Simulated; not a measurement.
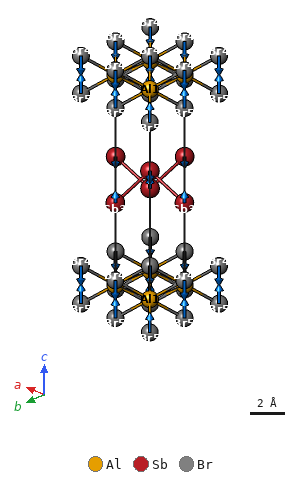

This is a relaxation of crystalline AlSb$_{2}$Br$_{2}$ (built on the EuMn2P2 type). The starting structure is drawn; blue arrows show the displacements (the part carried along by the change of the cell is left out), magnified 30 times.

The picture is a ball-and-stick view of the cell of the calculation, seen from a free direction.

Case: EuMn2P2 type (P-3m1, No. 164).

Theory: DFT PBE, scalar-relativistic, plane waves, PAW.

Input file:
```yaml
crystal:
  lattice:
    - [4.0896911578, 0.0, 0.0]
    - [-2.0448455789, 3.5417764363, 0.0]
    - [0.0, 0.0, 12.8177091632]
  atoms:
    - { symbol: Al, position: [0.0, 0.0, 0.0] }
    - { symbol: Sb, position: [0.3333333333, 0.6666666667, 0.5641572673] }
    - { symbol: Sb, position: [0.6666666667, 0.3333333333, 0.4358427327] }
    - { symbol: Br, position: [0.3333333333, 0.6666666667, 0.1126154709] }
    - { symbol: Br, position: [0.6666666667, 0.3333333333, 0.8873845291] }
basis:
  ecutwfc: 420
kpoints:
  mp_grid: { grid: [12, 12, 4] }
hamiltonian:
  xc: pbe
scf:
  occupations: { method: gaussian, width: 0.1 }
output:
  forces: true
  stress: true
  eigenvalues: true
relax:
  adjacent_minimum: "off"
  f_tol: 0.01
  max_steps: 80
  cell: { stress_tol: 0.05 }
```

Launched with:
```bash
dft run input.yaml --threads 1 --pin off --max-ram 2560MiB --backend cpu --events-out ev --progress --plain --runs-dir out
```

Question: Atoms of which element are displaced furthest, and by how much?

Answer: Bromine: up to 0.043 Å, against 0.027 Å for antimony.

Question: What did the optimiser do to the structure, and how much energy did it gain?

Answer: The largest moves relative to the cell, 0.043 Å, are those of Br4 and Br5. Br5 goes along +c. By element the largest moves are Br 0.043 Å, Sb 0.027 Å. Al stays in place. The drawn cell changes as follows: a = b 4.090 → 4.071 Å (−0.4 %), c 12.818 → 13.306 Å (+3.8 %); the volume changes by +2.9 %. The space group stays P-3m1 (No. 164). Over 7 accepted moves (8 points after the start) the energy falls by 0.5 meV per atom. Largest force component: 0.011 eV/Å at the start, 0.0016 eV/Å at the end. Pressure: −0.09 GPa at the start and 0.00 GPa at the end. At 1 point the geometry stayed and the basis and grid were re-selected for the new cell (energy shift of 0.1 meV per atom at most each time).

Limits of the set-up: without a dispersion correction the spacing of layers or molecules that only dispersion holds together is unreliable.

Time and hardware: the PBE cell relaxation behind this (5 atoms in its input) took 3.2 min of wall time on one thread of Arm Neoverse V2, with a peak memory of 0.6 GiB. The host was shared with other jobs. The program was a development build.
